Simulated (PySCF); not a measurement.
```xyz
20
charge 0, multiplicity 1
Sn   -1.1715   -0.7703   -0.4589
C    -2.5479    0.0317   -1.8922
C    -1.5592   -2.7474    0.2718
O    -0.7498    0.5232    1.0270
Sn    1.1706    0.7881    0.4752
C     1.5465    2.7640   -0.2640
C     2.5347   -0.0419    1.9037
O     0.7494   -0.5101   -1.0076
H    -3.5725   -0.3001   -1.6740
H    -2.4994    1.1280   -1.8490
H    -2.2615   -0.3078   -2.8979
H    -0.6786   -3.3717    0.0661
H    -1.7138   -2.6874    1.3583
H    -2.4460   -3.1881   -0.2038
H     1.7644    2.6934   -1.3390
H     2.3915    3.2366    0.2547
H     0.6387    3.3653   -0.1164
H     2.0229   -0.1067    2.8741
H     2.8014   -1.0533    1.5673
H     3.4426    0.5686    2.0041
```

Describe the molecule in this file.

The molecule is C4H12O2Sn2. Coordination, clear cases only: 4 C tetrahedral; 2 O bent.

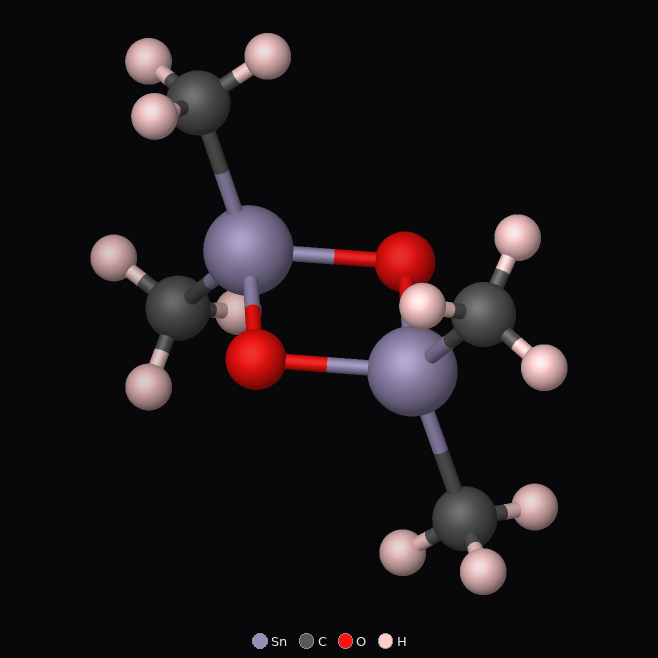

(Drawn from a calculation with PySCF.)

Run time: the TDDFT PBE0/def2-SVPD run behind this (20 atoms in its input) needed 2.7 min (wall time) on one thread of Intel Xeon Platinum 8375C, with a peak memory of 1.5 GiB. The host was shared with other jobs, which can slow a run.
